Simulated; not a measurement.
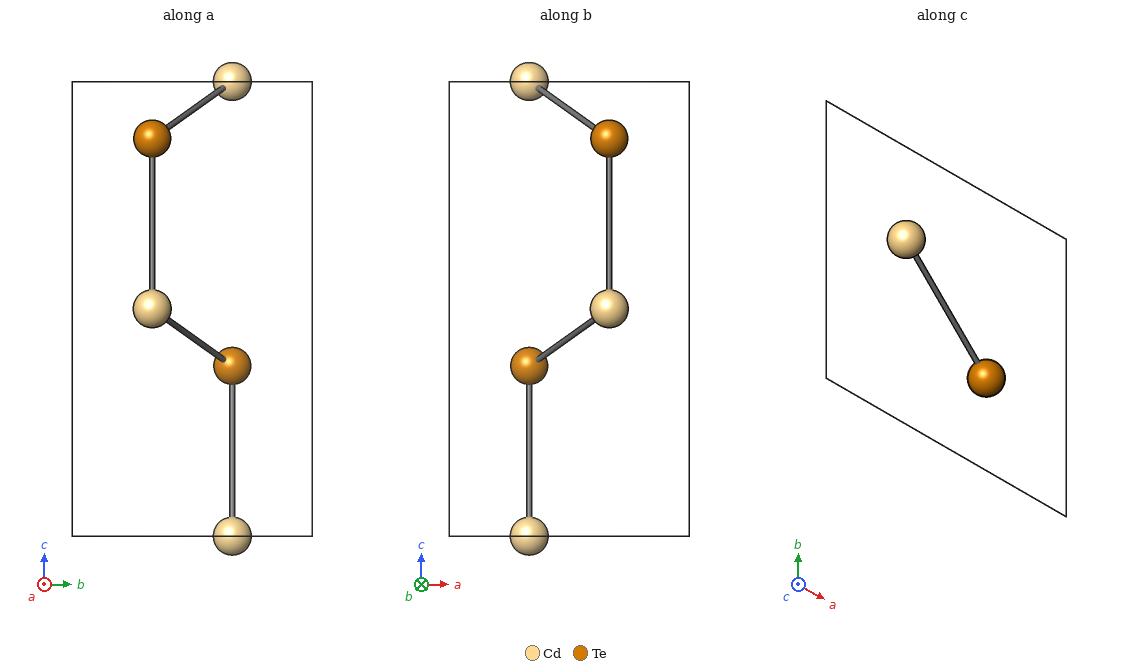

Shown here is a ball-and-stick view of the crystal, taken along the a axis, along the b axis and along the c axis. One conventional unit cell is framed, with atoms on its boundary repeated.

Lattice parameters: a = 4.680 Å, b = 4.680 Å, c = 7.672 Å, α = 90.00°, β = 90.00°, γ = 120.00°.

**Transcribe the picture into a table of Wyckoff sites.**

Space group P6_3mc (No. 186).
| atom | site | x | y | z |
| --- | --- | --- | --- | --- |
| Cd | 2b | 0.3333 | 0.6667 | 0.0003 |
| Te | 2b | 0.3333 | 0.6667 | 0.3747 |

It goes back to a structure type filled with these elements by a generator (whether the compound takes this form wasn't checked). Earlier steps of the study, as a rule a relaxation of our own, may have changed the cell and positions, so they can lie some per cent off the listed ones. It went into a calculation with the program.

The run behind this (4 atoms in its input) needed 25 s on one NVIDIA H100 GPU, with 2 threads of AMD EPYC 7R13 (Zen 3). The host was shared, and the program was a development build.
